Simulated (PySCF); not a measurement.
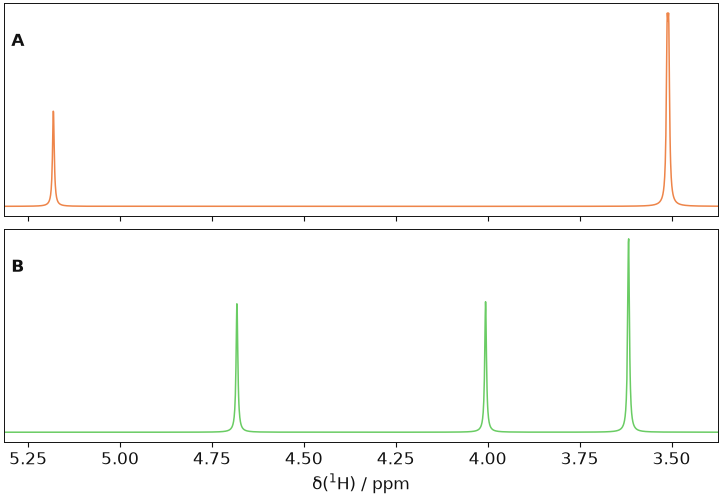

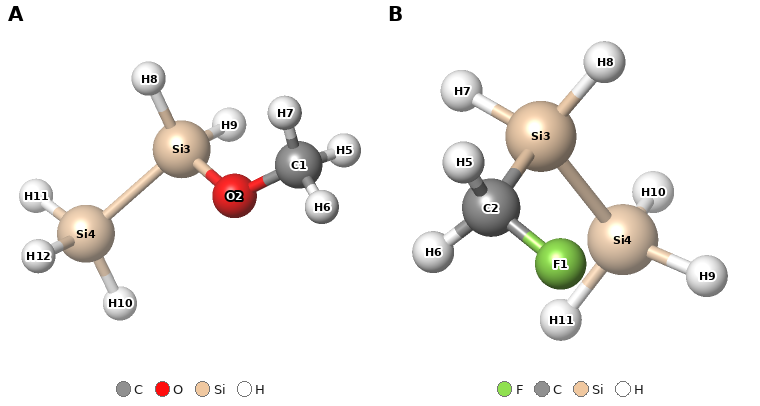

Related molecules: A is CH₈OSi₂, SMILES CO[SiH2][SiH3]; B is CH₇FSi₂, SMILES FC[SiH2][SiH3]. GIAO ¹H shifts against TMS, ωB97X-D/pcSseg-2, PySCF 2.14.0, at a PBE0-D3(BJ)/def2-SVP geometry (no frequency check); fully decoupled, line heights follow the number of nuclei within a panel, widths are arbitrary (no quadrupolar broadening); values of one conformer, averaged over nuclei that symmetry or rotation about single bonds exchange, these motions taken as fast; other conformers aren't averaged in.

**Assign the ¹H signals of each molecule.**

A: 5.18 (H8, H9); 3.51 (H5, H6, H7); 3.51 (H10, H11, H12)
B: 4.68 (H5, H6); 4.01 (H7, H8); 3.62 (H9, H10, H11)

The order of signals that lie close, as those under 0.08 ppm apart, is within the error of the method.

Of two timed runs behind this (wB97X-D/pcSseg-2 NMR shielding; inputs of 11 to 12 atoms), the shorter took 30 s of wall time and the longer 38 s, on one thread of Arm Neoverse V1. The hosts were shared, so the times are rough.
